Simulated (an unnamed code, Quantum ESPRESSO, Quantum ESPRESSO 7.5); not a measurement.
## Band edges of 1T-SbSeI, 1 layer under strain

Aim: band edges, gap and stiffness of 1T-SbSeI, 1 layer under biaxial strain.

Program: Quantum ESPRESSO 7.5. Level of theory: plane-wave DFT, PBE, GBRV ultrasoft pseudopotentials (geometry by the unnamed code with PAW datasets; geometry under PBE). Results are calculated unless marked as measured.

## Step 1: Set-up

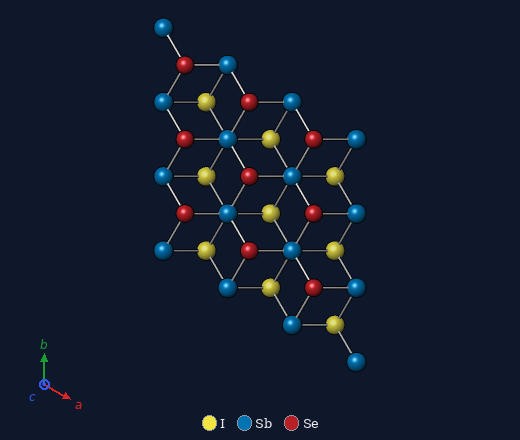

The cell as given, from above (iodine yellow, antimony blue, selenium red). 3×3×1 cells are drawn. Some periodic images of atoms are drawn too.

The cell holds 3 atoms: 1 I, 1 Sb and 1 Se. Cell: a = 4.201 Å, b = 4.201 Å, c = 18.000 Å, α = 90.0°, β = 90.0°, γ = 120.0°. It derives from SbSeI. Vacuum lies along c.

This sheet is a model structure: its symmetry is held, and its stability is not tested here.

## Step 2: Geometry from the unnamed code

The geometry comes first, from a plane-wave PAW code, so that the later runs on this slab share one structure.

input.yaml

```yaml
crystal:
  lattice:
    - [4.20075, 0.0, 0.0]
    - [-2.100375, 3.6379562149, 0.0]
    - [0.0, 0.0, 17.999515353]
  atoms:
    - { symbol: I, position: [0.6666666667, 0.3333333333, 0.4166778856] }
    - { symbol: Sb, position: [0.0, 0.0, 0.5125004046] }
    - { symbol: Se, position: [0.3333333333, 0.6666666667, 0.5833221144] }
kpoints:
  mp_grid: { grid: [6, 6, 1] }
hamiltonian:
  xc: pbe
scf:
  occupations: { method: fermi_dirac, width: 0.05 }
  convergence: { dr2_threshold: 1.0e-08 }
efield:
  axis: 3
  dipole_correction: true
  ramp_position: 0.97
  ramp_width: 0.04
relax:
  f_tol: 0.01
  cell: { fix: [c, alpha, beta] }
output:
  write_potential: true
  write_density: true
  volumetric_format: npy
```

Command:

```console
$ dft run input.yaml --threads 4 --pin off --max-ram 8192MiB --backend cpu --events-out ev --progress --plain --runs-dir out
```

Numbers of over 12 decimals in the logs are rounded to 6 here.

The program printed:

```text
Warning: relax.cell: scf.convergence.dr2_threshold = 1e-8 eV is looser than the 3e-10 eV advised for a relaxation that steers and ends on the stress (1e-10 eV for each atom of the cell: 3). What an SCF threshold leaves in a stress goes as its square root, and in the free energy as the threshold itself, and one threshold admits the most on a small cell: [figures from the program's tests cut] Set scf.convergence.dr2_threshold to 3e-10 eV or tighter. The threshold is an SCF's pass mark: one that does not reach it within its budget of iterations ends unconverged, or closes short of it on a stop that the run arms, and scf.convergence.dr2_threshold's page says what that costs each kind of run
Engine: dft, aarch64-unknown-linux-gnu
Pseudopotentials: kind: paw
Pseudopotential: I, paw, valence charge 17, recommended cutoff 420 eV (normal), I.paw
Pseudopotential: Sb, paw, valence charge 15, recommended cutoff 420 eV (normal), Sb.paw
Pseudopotential: Se, paw, valence charge 16, recommended cutoff 420 eV (normal), Se.paw
Functional definition: PBE
  parameter kappa = 0.804
  parameter beta = 0.066725
  exchange = pbe_x(kappa = kappa, mu = beta*pi^2/3)
  correlation = pbe_c(beta = beta)
Crystal: 3 atoms, lattice volume = 275.071 Å³
Basis set: ecut = 420 eV, 5287 PW (Γ), exchange–correlation on 60×60×250 points (8 copies of the dense FFT grid, shifted against one another)
Bands: 29, of which v1, the nominal top of the filled ones, is band 24 counted from 1 (23 counted from 0)
Symmetry: 6 space group operations
Space group: P3m1 (ITA 156), of the structure as read, at distance tolerance 6.5e-5 Å
k-points: 7 of 36 (time reversal used)
Non-local potential: I, projectors of the file, l = 0: 2, l = 1: 2, l = 2: 2, l = 3: 2
Non-local potential: Sb, projectors of the file, l = 0: 2, l = 1: 2, l = 2: 2, l = 3: 2
Non-local potential: Se, projectors of the file, l = 0: 2, l = 1: 2, l = 2: 3, l = 3: 1
PAW form: soft (Blöchl's): semilocal exchange-correlation on the pseudo side does not see the compensation charge
PAW one-centre angular grid: I, 590 points (default); XC on 64 Gauss nodes
PAW one-centre angular grid: Sb, 590 points (default); XC on 64 Gauss nodes
PAW one-centre angular grid: Se, 590 points (default); XC on 64 Gauss nodes
Initial density: superposition of atomic densities (neutral atoms: chi_scale 0, normalization atom), corrected by the library's trained network
Initial wavefunctions: pseudopotential atomic-orbital guess
Functional: x = pbe(κ = 0.804, μ = 0.219515), c = pbe(β = 0.066725)
SCF iter   1: F=—  HF=-19466.926739 eV  |F-HF|=—  |Δ(HF+E_count)|=         —  Δρ=9.82e-4  dr2=9.09e-3  ethr=1.77e-3  p=-0.034 e·Å  D=-2.21e-2 V/Å  ΔV_dip=0.40 eV  dr2_dipole=7.23e-4  V_vac-E_F(+/−)=5.22/4.82 eV  ⟨swp⟩=9.3  Hψ=1053  notcnv=0
efield: sawtooth ramp at fractional position 0.9700 (set: `efield.ramp_position`, or a place that a band, a saddle search or an elastic batch's reference lends), width 0.0400; the density the first Hamiltonian is built on has a dipole p = -0.034 e·Å; the dipole correction subtracts the counter field D = -2.21e-2 V/Å, which shifts the + side's vacuum level by +0.40 eV against the − side's; the planar-averaged density in the ramp window peaks in size at 8.0e-6 e/Å³
preconditioner: auto → Resta (q_TF=auto, 2.040 Å⁻¹)  ε∞=2.0  [insulator: Δε(μ)=0.665 eV  Ē_g=9.505 eV  σ=0.050 eV  W_gap=1.00  n_scr=52 (ndim 8)  ℏωp=9.5 eV  f_vac=0.649  D(μ)=0.00/eV (n_scr^D=0)  ε∞_Penn≈2.0  vacuum switching on, ρ_ref=6.6e-3 e/Å³]
SCF iter   2: F=—  HF=-19466.927923 eV  |F-HF|=—  |Δ(HF+E_count)|=   1.18e-3  Δρ=8.34e-4  dr2=7.80e-3  ethr=1.89e-5  p=-0.047 e·Å  D=-3.10e-2 V/Å  ΔV_dip=0.56 eV  dr2_dipole=1.38e-3  V_vac-E_F(+/−)=5.39/4.84 eV  ⟨swp⟩=3.0  Hψ=464  notcnv=0  defer=5
SCF iter   3: F=—  HF=-19466.927501 eV  |F-HF|=—  |Δ(HF+E_count)|=   4.22e-4  Δρ=4.50e-4  dr2=2.68e-3  ethr=1.63e-5  p=-0.038 e·Å  D=-2.49e-2 V/Å  ΔV_dip=0.45 eV  dr2_dipole=8.46e-4  V_vac-E_F(+/−)=5.33/4.88 eV  ⟨swp⟩=2.0  Hψ=251  notcnv=0  defer=5
SCF iter   4: F=—  HF=-19466.927528 eV  |F-HF|=—  |Δ(HF+E_count)|=   2.70e-5  Δρ=2.16e-4  dr2=1.62e-4  ethr=5.58e-6  p=-0.043 e·Å  D=-2.84e-2 V/Å  ΔV_dip=0.51 eV  dr2_dipole=1.25e-5  V_vac-E_F(+/−)=5.37/4.86 eV  ⟨swp⟩=1.7  Hψ=222  notcnv=0  defer=5
SCF iter   5: F=—  HF=-19466.927774 eV  |F-HF|=—  |Δ(HF+E_count)|=   2.46e-4  Δρ=8.76e-5  dr2=3.34e-5  ethr=3.38e-7  p=-0.045 e·Å  D=-2.94e-2 V/Å  ΔV_dip=0.53 eV  dr2_dipole=3.87e-7  V_vac-E_F(+/−)=5.40/4.87 eV  ⟨swp⟩=2.1  Hψ=272  notcnv=0  defer=5
SCF iter   6: F=—  HF=-19466.927799 eV  |F-HF|=—  |Δ(HF+E_count)|=   2.47e-5  Δρ=2.75e-5  dr2=4.06e-6  ethr=6.95e-8  p=-0.045 e·Å  D=-2.99e-2 V/Å  ΔV_dip=0.54 eV  dr2_dipole=7.00e-9  V_vac-E_F(+/−)=5.41/4.87 eV  ⟨swp⟩=2.1  Hψ=259  notcnv=0  defer=5
SCF iter   7: F=—  HF=-19466.927685 eV  |F-HF|=—  |Δ(HF+E_count)|=   1.14e-4  Δρ=5.27e-6  dr2=9.56e-8  ethr=8.46e-9  p=-0.046 e·Å  D=-3.00e-2 V/Å  ΔV_dip=0.54 eV  dr2_dipole=7.66e-10  V_vac-E_F(+/−)=5.42/4.88 eV  ⟨swp⟩=2.4  Hψ=361  notcnv=0  defer=5
SCF iter   8: F=—  HF=-19466.927685 eV  |F-HF|=—  |Δ(HF+E_count)|=   9.46e-8  Δρ=2.01e-6  dr2=2.40e-8  ethr=1.99e-10  p=-0.046 e·Å  D=-3.00e-2 V/Å  ΔV_dip=0.54 eV  dr2_dipole=5.05e-11  V_vac-E_F(+/−)=5.42/4.88 eV  ⟨swp⟩=2.0  Hψ=367  notcnv=0  defer=5
SCF iter   9: F=-19466.927685 eV  HF=-19466.927685 eV  |F-HF|=8.00e-11  |Δ(HF+E_count)|=   2.70e-8  Δρ=4.42e-7  dr2=1.30e-9  ethr=2.08e-11  p=-0.046 e·Å  D=-3.00e-2 V/Å  ΔV_dip=0.54 eV  dr2_dipole=2.32e-12  V_vac-E_F(+/−)=5.42/4.88 eV  ⟨swp⟩=9.1  Hψ=1262  notcnv=0
SCF 1 converged in 9 iterations: F = -19466.927685 eV  dr2 = 1.30e-9
  greatest PAW one-centre occupation: 1.000 electrons in one spin orbital (limit 2), on the Se atom at site 2 (counted from 0), in its partial waves of l = 2
relax step   1: F+E_penalty+E_count = -19466.92768483 eV  Δ(F+E_penalty+E_count) = +0.000e0 eV  max|allowed force component| = 2.022e0 eV/Å  Δτ_max = 0.0000 Å  P = +2.335 GPa  Ω = 275.071 Å³  fix = [c, alpha, beta]  reactions: c +2.926 GPa  (9 SCF iters, accepted)
Crystal: 3 atoms, lattice volume = 278.775 Å³
Basis set: ecut = 420 eV, 5431 PW (Γ), exchange–correlation on 60×60×250 points (8 copies of the dense FFT grid, shifted against one another)
Initial density: handed on by an earlier stage of this run
Initial wavefunctions: those handed on with the density
iter 1 solved again at ethr=4.72e-4 eV; its pass at ethr=3.10e-3 eV (dr2=2.27e-1 eV) is discarded
[...]
SCF iter   9: F=-19467.385797 eV  HF=-19467.385797 eV  |F-HF|=3.42e-10  |Δ(HF+E_count)|=   2.26e-8  Δρ=4.25e-7  dr2=5.24e-10  ethr=2.08e-11  p=-0.007 e·Å  D=-4.50e-3 V/Å  ΔV_dip=0.08 eV  dr2_dipole=7.35e-12  V_vac-E_F(+/−)=5.07/4.99 eV  ⟨swp⟩=9.0  Hψ=1195  notcnv=0
SCF 3 converged in 9 iterations: F = -19467.385797 eV  dr2 = 5.24e-10
relax step   3: F+E_penalty+E_count = -19467.38579744 eV  Δ(F+E_penalty+E_count) = -4.760e-2 eV  max|allowed force component| = 1.224e-1 eV/Å  Δτ_max = 0.1051 Å  P = -0.006 GPa  Ω = 272.662 Å³  energy of the carried Pulay correction = +1.186e-4 eV  fix = [c, alpha, beta]  reactions: c +0.077 GPa  (9 SCF iters, accepted)
[...]
relax step   4: F+E_penalty+E_count = -19467.38716724 eV  Δ(F+E_penalty+E_count) = -1.370e-3 eV  max|allowed force component| = 2.679e-2 eV/Å  Δτ_max = 0.0152 Å  P = -0.019 GPa  Ω = 271.477 Å³  energy of the carried Pulay correction = +1.773e-4 eV  fix = [c, alpha, beta]  reactions: c -0.006 GPa  (7 SCF iters, accepted)
[...]
relax step   5: F+E_penalty+E_count = -19467.38724321 eV  Δ(F+E_penalty+E_count) = -7.597e-5 eV  max|allowed force component| = 2.167e-3 eV/Å  Δτ_max = 0.0018 Å  P = -0.005 GPa  Ω = 271.169 Å³  energy of the carried Pulay correction = +1.926e-4 eV  fix = [c, alpha, beta]  reactions: c -0.003 GPa  (6 SCF iters, accepted)
Initial wavefunctions: pseudopotential atomic-orbital guess (no wavefunctions were taken with the density)
iter 1 solved again at ethr=2.89e-6 eV; its pass at ethr=3.10e-3 eV (dr2=1.39e-3 eV) is discarded
SCF iter   1: F=—  HF=-19467.387183 eV  |F-HF|=—  |Δ(HF+E_count)|=         —  Δρ=1.19e-5  dr2=1.58e-7  ethr=2.89e-6  p=-0.002 e·Å  D=-1.54e-3 V/Å  ΔV_dip=0.03 eV  dr2_dipole=4.21e-11  V_vac-E_F(+/−)=5.03/5.00 eV  ⟨swp⟩=3.0  Hψ=1524  notcnv=0
efield: sawtooth ramp at fractional position 0.9700 (set: `efield.ramp_position`, or a place that a band, a saddle search or an elastic batch's reference lends), width 0.0400; the density the first Hamiltonian is built on has a dipole p = -0.002 e·Å; the dipole correction subtracts the counter field D = -1.54e-3 V/Å, which shifts the + side's vacuum level by +0.03 eV against the − side's; the planar-averaged density in the ramp window peaks in size at 1.2e-6 e/Å³
eigensolver tolerance schedule: the retry pair's looser diagonalisation over-reported the residual by 8757.84 of it (diagonalisation noise at an unbounded share of the residual, at the tolerance the schedule requests for it); recorded, not acted on — ethr = c·dr2/N_el stays at c = 1.0e-1
preconditioner: auto → Resta (q_TF=auto, 2.044 Å⁻¹)  ε∞=2.1  [insulator: Δε(μ)=1.321 eV  Ē_g=9.027 eV  σ=0.050 eV  W_gap=1.00  n_scr=52 (ndim 8)  ℏωp=9.6 eV  f_vac=0.619  D(μ)=0.00/eV (n_scr^D=0)  ε∞_Penn≈2.1  vacuum switching on, ρ_ref=5.9e-3 e/Å³]
SCF iter   2: F=—  HF=-19467.387064 eV  |F-HF|=—  |Δ(HF+E_count)|=   1.18e-4  Δρ=9.90e-6  dr2=1.21e-7  ethr=3.30e-10  p=-0.002 e·Å  D=-1.54e-3 V/Å  ΔV_dip=0.03 eV  dr2_dipole=1.24e-12  V_vac-E_F(+/−)=5.03/5.00 eV  ⟨swp⟩=3.7  Hψ=472  notcnv=0
SCF iter   3: F=—  HF=-19467.387064 eV  |F-HF|=—  |Δ(HF+E_count)|=   5.20e-8  Δρ=6.17e-6  dr2=3.81e-8  ethr=2.51e-10  p=-0.002 e·Å  D=-1.54e-3 V/Å  ΔV_dip=0.03 eV  dr2_dipole=3.27e-10  V_vac-E_F(+/−)=5.03/5.00 eV  ⟨swp⟩=2.0  Hψ=259  notcnv=0
SCF iter   4: F=—  HF=-19467.387064 eV  |F-HF|=—  |Δ(HF+E_count)|=   7.38e-9  Δρ=1.88e-6  dr2=6.67e-8  ethr=7.93e-11  p=-0.002 e·Å  D=-1.55e-3 V/Å  ΔV_dip=0.03 eV  dr2_dipole=1.98e-8  V_vac-E_F(+/−)=5.03/5.00 eV  ⟨swp⟩=2.0  Hψ=301  notcnv=0
SCF iter   5: F=—  HF=-19467.387064 eV  |F-HF|=—  |Δ(HF+E_count)|=   4.97e-9  Δρ=1.18e-6  dr2=1.08e-8  ethr=7.93e-11  p=-0.002 e·Å  D=-1.54e-3 V/Å  ΔV_dip=0.03 eV  dr2_dipole=3.39e-9  V_vac-E_F(+/−)=5.03/5.00 eV  ⟨swp⟩=2.0  Hψ=225  notcnv=0
SCF iter   6: F=-19467.387064 eV  HF=-19467.387064 eV  |F-HF|=1.41e-9  |Δ(HF+E_count)|=   1.20e-9  Δρ=7.89e-7  dr2=1.10e-9  ethr=2.08e-11  p=-0.002 e·Å  D=-1.54e-3 V/Å  ΔV_dip=0.03 eV  dr2_dipole=6.42e-11  V_vac-E_F(+/−)=5.03/5.00 eV  ⟨swp⟩=10.7  Hψ=1250  notcnv=0
SCF 6 converged in 6 iterations: F = -19467.387064 eV  dr2 = 1.10e-9
relax step   6: F+E_penalty+E_count = -19467.38706434 eV  Δ(F+E_penalty+E_count) = +1.789e-4 eV  max|allowed force component| = 2.130e-3 eV/Å  Δτ_max = 0.0000 Å  P = -0.006 GPa  Ω = 271.169 Å³  fix = [c, alpha, beta]  reactions: c -0.004 GPa  stress off target by 6.62e-3 GPa on what of the cell is left free  SCF on the basis re-selected at this cell (its energy is not comparable with the rows above)  (6 SCF iters)
basis re-selected at this cell: Δ(F+E_penalty+E_count) = +1.789e-4 eV, ΔP = -0.000 GPa vs the last step (what re-selecting the basis moved, of the pressure what is left beyond the Pulay correction that the steps carried, after the strain that the cell walked since its last selection, with what the two solves' SCF thresholds leave and, on support functions, any second-order correction that the steps lacked; it is no m [...]
SCF converged after 6 iterations
Free energy (F): -19467.387064 eV
Harris-Foulkes:  -19467.387064 eV  (|F-HF|=1.41e-9)
Internal energy: -19467.387064 eV  (E = F + TS)
E sigma→0 (E₀):  -19467.387064 eV
Entropy (-TS):   -0.000000 eV (-0.000 meV/atom)
Fermi energy:    -0.445272 eV
Dipole field:    D = -0.001552 V/Å  (p = -0.002326 e·Å, saw-weighted, corrected)
Work function:   Φ+ = 5.0262 eV   Φ− = 4.9983 eV
Levels:          The Fermi level and band energies are counted from a zero that moves with the ramp; work functions are not
--- Per-component energies (eV) ---
  E_band       = -1347.936380
  E_kinetic    = 511.145360
  E_local      = -26318.881300  (includes V_loc(G=0)·N_el)
  E_nonlocal   = -326.092283
  E_hartree    = 12897.161760
  E_xc         = -369.568136
  E_vxc        = -321.214357  (∫ρ·V_xc dr)
  E_paw        = -11300.175014  (= ΣΔE_a)
  E_vpaw       = -687.233822  (= ΣTr[D̂ρ^β])
  E_aug_tail   = -0.000605  (compensation charges beyond the density's cutoff)
  E_efield     = 0.000002  (sawtooth field / dipole correction)
  E_vefield    = 0.015728  (∫n·V_field dr)
  E_ewald      = 5439.023153
  E_smearing   = -0.000000  (= −TS)
  E_closure    = 0.000000  (closes the sum)
  Σ components = -19467.387064   (vs F -19467.387064, Δ=0.00e0)
--- Forces (eV/Å), atoms counted from 1 ---
  atom   1  I      0.00000000     0.00000000     0.00212856
  atom   2  Sb     0.00000000     0.00000000    -0.00114582
  atom   3  Se    -0.00000000    -0.00000000    -0.00098733
  max |Σ_I F_I| component: 4.59e-6 eV/Å
--- Stress (GPa, compression-positive) ---
       -0.006615       0.000000      -0.000000
        0.000000      -0.006615      -0.000000
       -0.000000      -0.000000      -0.003589
  P = ⅓ Tr σ = -0.0056 GPa (-0.056 kbar)
--- Band table (eV; the first three rows and the last of 7) ---
  k-point 0: bands = [... 20 lower, -2.7125, -1.8668, -1.8668, -1.6927, 0.1633, 0.9644, 0.9644, 3.9473, ... 1 higher]
  k-point 1: bands = [... 20 lower, -3.0583, -2.6164, -1.9014, -1.1574, 0.5044, 1.3480, 1.4685, 4.3070, ... 1 higher]
  k-point 2: bands = [... 20 lower, -3.7273, -2.6048, -2.1013, -1.7915, 0.8585, 1.8593, 2.1475, 4.0381, ... 1 higher]
  k-point 6: bands = [... 20 lower, -4.5642, -2.7105, -2.6615, -1.5856, 1.8648, 1.8895, 2.4198, 5.9290, ... 1 higher]
--- Relaxed structure (5 steps of the walk, 5 accepted, 1 SCFs on fresh bases) ---
  F+E_penalty+E_count = -19467.38706434 eV   max|allowed force component| = 2.130e-3 eV/Å   (the final SCF, on the basis selected at the relaxed cell)
  cell:  # Å, volume = 271.1687 Å³
    - [4.170845, 0, 0]
    - [-2.085423, 3.612058, 0]
    - [0, 0, 17.999515353]
  atoms:
    - { symbol: I, position: [0.666667, 0.333333, 0.398850] }
    - { symbol: Sb, position: [0, 0, 0.516007] }
    - { symbol: Se, position: [0.333333, 0.666667, 0.597643] }
```

Run time: 9 s. Hardware: 4 threads of Arm Neoverse V1, shared host; peak memory 0.59 GiB; 33 s of CPU time.

Step by step:

| step | energy less that of the first step (eV) | largest force component (eV/Å) | pressure (GPa) | volume (Å³) |
| --- | --- | --- | --- | --- |
| 1 | 0.0000 | 2.0224 | 2.33 | 275.07 |
| 2 | -0.4105 | 0.5204 | 0.45 | 278.77 |
| 3 | -0.4581 | 0.1224 | -0.01 | 272.66 |
| 4 | -0.4595 | 0.0268 | -0.02 | 271.48 |
| 5 | -0.4596 | 0.0022 | -0.01 | 271.17 |
| 6* | -0.4594 | 0.0021 | -0.01 | 271.17 |

Relaxation steps marked * repeat the geometry before them on a plane-wave basis chosen anew for their cell, so energy and pressure can jump there.

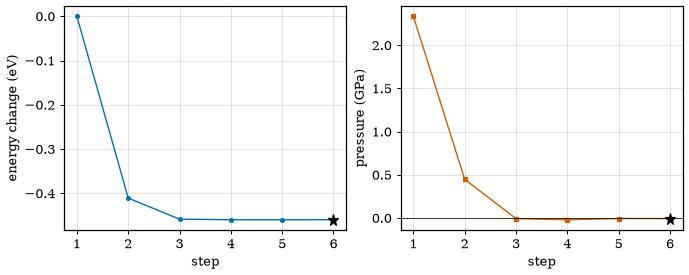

Energy and pressure along the relaxation. Stars mark steps on a basis chosen anew.

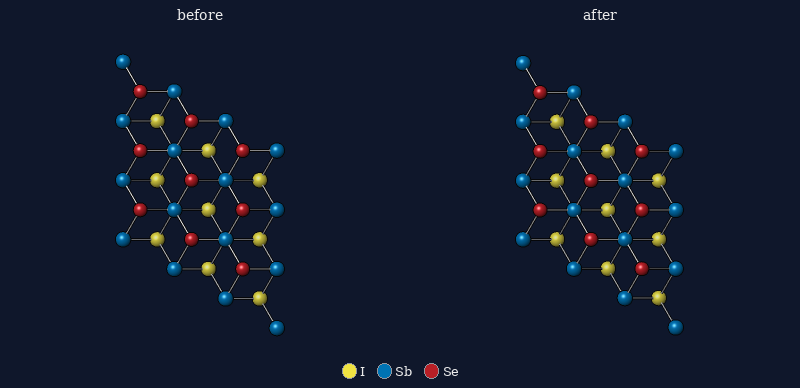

Before and after, at one scale.

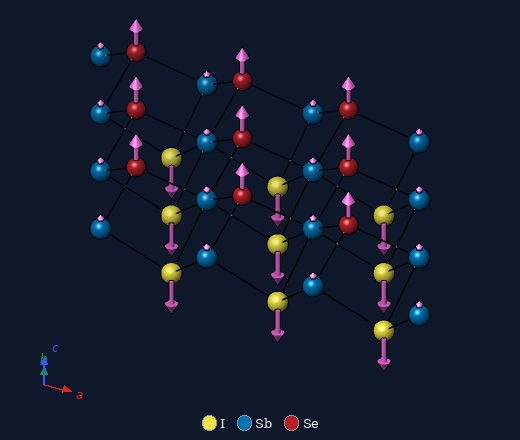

Displacements in the relaxation, exaggerated, measured against the changing cell; the longest in the cell stands for 0.32 Å. 3×3×1 cells are drawn. Some periodic images of atoms are drawn too.

| cell as run | before | after | change |
| --- | --- | --- | --- |
| a (Å) | 4.201 | 4.171 | -0.7 % |
| b (Å) | 4.201 | 4.171 | -0.7 % |

The atoms that moved most (Å, along periodic axes as changes of fractional coordinates times the final cell, across vacuum about the mean position):

| atom | dx | dy | dz | length |
| --- | --- | --- | --- | --- |
| I1 | 0.000 | 0.000 | -0.321 | 0.321 |
| Se3 | 0.000 | 0.000 | 0.258 | 0.258 |
| Sb2 | 0.000 | 0.000 | 0.063 | 0.063 |

The relaxed structure:

```xyz
3
Lattice="4.1708 0.0000 0.0000 -2.0854 3.6121 0.0000 0.0000 0.0000 17.9995" Properties=species:S:1:pos:R:3
I     2.0854    1.2040    7.1791
Sb    0.0000    0.0000    9.2879
Se    0.0000    2.4080   10.7573
```

Numbers from this step:

```
free energy                                                      : -19467.3871 eV
Fermi energy                                                     : -0.4453 eV
gap by band count                                                : 1.321 eV
symmetry operations                                              : 6
dipole along the normal                                          : -0.002326 e·Å
vacuum level at the upper face over a Fermi level inside the gap : 5.026 eV
vacuum level at the lower face over a Fermi level inside the gap : 4.998 eV
```

[end of part 1 of 2]

[Logs are printed without paths, hosts, clocks, repeated set-up lines and the standing remarks that a program may print on its own settings, such as how far it seeks lower states.]

[Hosts, paths, dates, database ids (printed as entryN), source tags and the programs' standing remarks are cut or masked in the printed files.]

[Maps of the electrostatic potential energy from the unnamed code leave out the sawtooth potential of an applied field or a dipole correction, so their vacuum need not be flat; planar profiles and work functions include it.]
